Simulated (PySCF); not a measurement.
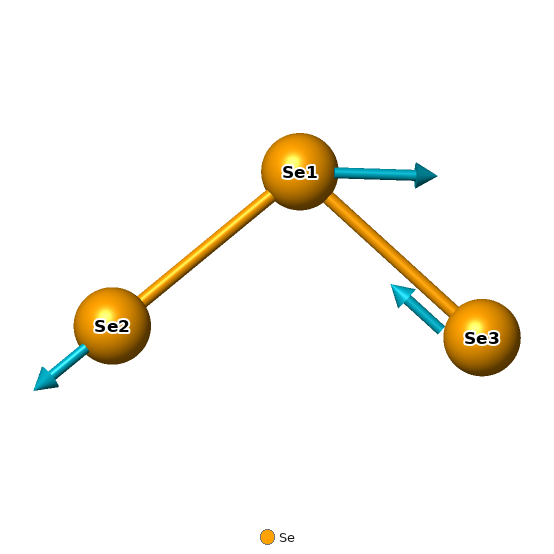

The arrows show one normal mode. The species has charge +1 and is a spin doublet. Harmonic vibrations computed with UKS-based PBE, Se def2-SVP; non-relativistic; density fitting (PySCF 2.14.0) at a stationary point of the same level.

Describe the motion.

Mostly out-of-phase stretching of 2 Se–Se bonds.

At what wavenumber does it lie?

284 cm⁻¹, infrared intensity 0.6 km/mol; it is mode 2 of 3 counted from the lowest.

Time and hardware: the PySCF run behind this (3 atoms in its input) needed 40 s of wall time on 2 threads of Intel Xeon 6975P-C (Granite Rapids). The host was shared with other jobs.
